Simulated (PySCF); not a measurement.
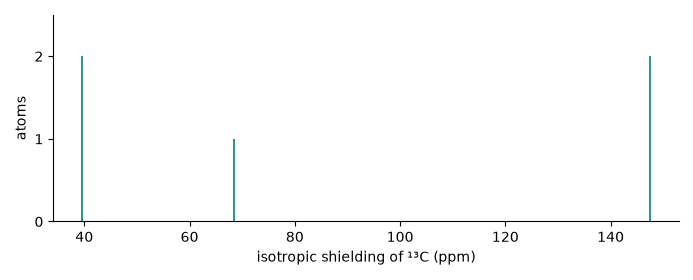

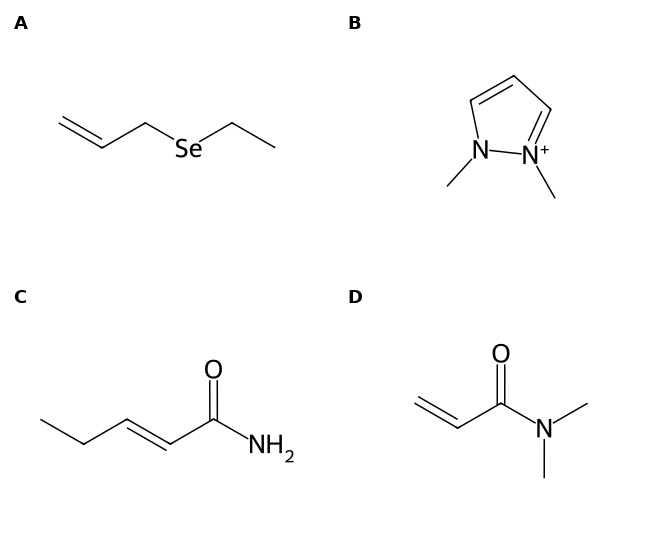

The sticks are computed shieldings of one of the molecules, for one fixed geometry (PBE0-D3(BJ)/def2-SVP) with near-equal lines merged to their mean. Low shielding means a high chemical shift. Method: GIAO PBE0/pcSseg-1 NMR shielding, non-relativistic, gas phase (PySCF 2.14.0).

> Match the spectrum to a structure.

B, `Cn1ccc[n+]1C`. Its 5 C atoms give lines at 39.5 (2 atoms), 68.5, 147.6 (2 atoms) ppm.

Cost: 4 timed runs behind this (PBE0/pcSseg-1 NMR shielding; inputs of 16 atoms) took 16 to 26 s of wall time each, on one thread (processor not recorded).
